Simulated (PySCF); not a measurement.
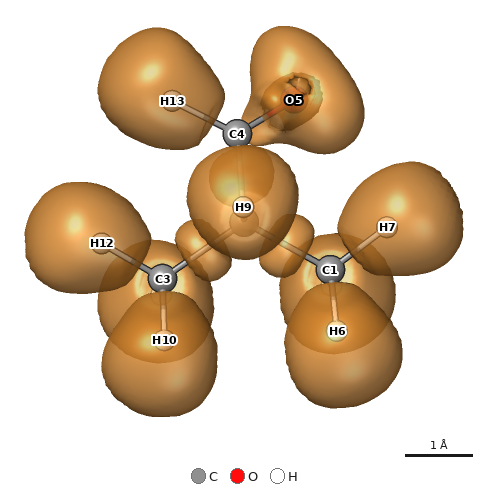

The picture shows: C₄H₈O (SMILES CC(C)C=O). Isosurface of the ELF at 0.75 (orange), seen at a tilt. Core shells and regions of very low density are left out.

Geometry: GFN2-xTB.

All numbers below come from KT3/pcSseg-1, SCF density, in a chloroform solvent model, non-relativistic (PySCF 2.14.0).

```xyz
13

C     1.4063   -0.1701    0.0317
C    -0.0533    0.0854    0.3903
C    -0.9829   -0.9746   -0.2041
C    -0.4966    1.4556   -0.0541
O     0.2053    2.3062   -0.5209
H     1.7343   -1.1297    0.4231
H     2.0363    0.6139    0.4438
H     1.5301   -0.1709   -1.0486
H    -0.1705    0.0732    1.4824
H    -0.7187   -1.9583    0.1757
H    -0.8920   -0.9891   -1.2878
H    -2.0199   -0.7718    0.0543
H    -1.5826    1.6306    0.0964
```

> What do the ELF domains correspond to?

At this value the surface marks out three regions between bonded C–C atoms (shared pairs), eight regions around hydrogen nuclei and one region on O in which the atom's valence shell and bonds are merged. Along the contacts the grid gives the following. C–O (1.20 Å): the ELF peaks at about 0.85 between the atoms (a multiple bond). C–C (1.51 Å): the ELF peaks at about 0.95 between the atoms, as expected for a covalent bond.

The KT3/pcSseg-1 NMR shielding run behind this (13 atoms in its input) took 14 s of wall time on one thread of Arm Neoverse V1, with a peak memory of 0.57 GiB. The host was shared with other jobs, which can slow a run.
